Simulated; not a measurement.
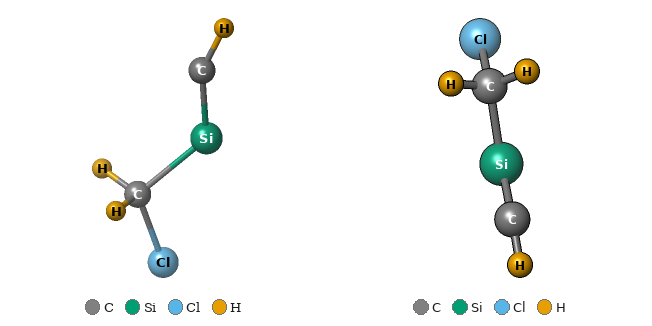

Both panels show the same species.

The geometry was computed by an optimisation with PBE0-D4/def2-TZVP. No frequency run is at hand to confirm it as a minimum.

Description:

It has 7 atoms: 2 carbon, 3 hydrogen, 1 chlorine and 1 silicon (C2H3ClSi). The point group is Cs. Coordination: 1 C bent; 1 Si bent; 1 C tetrahedral.

Run time: the PBE0-D4/def2-TZVP run behind this (7 atoms in its input) took 17 s (wall time) on 2 threads of AMD EPYC 7B13. The host was shared, so the time is rough. The program was a development build.
